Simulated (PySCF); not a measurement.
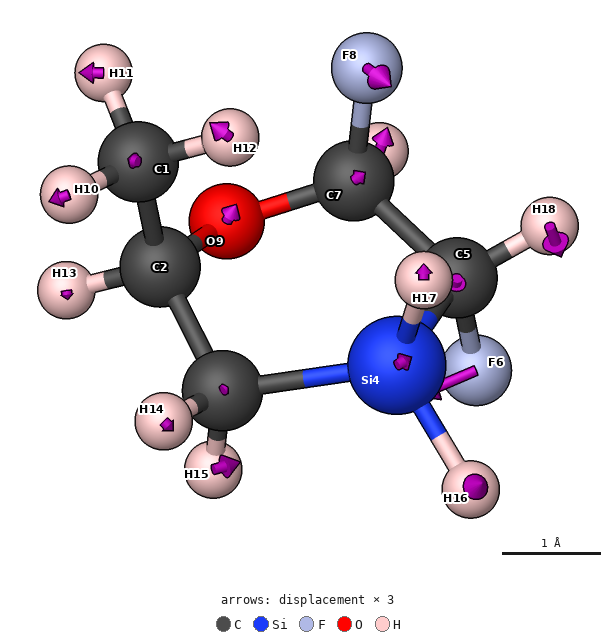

This is a relaxation of C$_{5}$H$_{10}$F$_{2}$OSi. The starting structure is drawn; purple arrows show the displacements, 3 times their true length. The two geometries are superimposed by the best rigid fit.

Style: ball-and-stick. Shown at a tilt.

The start comes from GFN2-xTB. Its atoms were then displaced at random by about 0.01 Å.

Method: PBE0-D3(BJ)/def2-SVP geometry optimisation, gas phase (PySCF). 

Which element moves most?

Answer. Fluorine: up to 0.23 Å, against 0.17 Å for hydrogen.

What did the optimiser do to the structure, and how much energy did it gain?

Answer. The largest move after the best rigid fit is that of an F atom, 0.23 Å. Largest moves by element: F 0.23 Å, H 0.17 Å, C 0.08 Å, O 0.08 Å, Si 0.07 Å. Some distances before and after: C–H 1.056 → 1.100 Å, H–Si 1.455 → 1.492 Å, C–Si 1.853 → 1.882 Å, C–Si 1.929 → 1.907 Å. Among the angles between lasting bonds that change: C–Si–H 105.3° → 110.0°, Si–C–H 110.1° → 106.0°, C–Si–H 107.7° → 111.5°. Over 11 geometry steps the energy falls by 4.40 kcal/mol. Cost: 2.5 min on 1 thread of Intel(R) Xeon(R) 6975P-C, on a shared host.
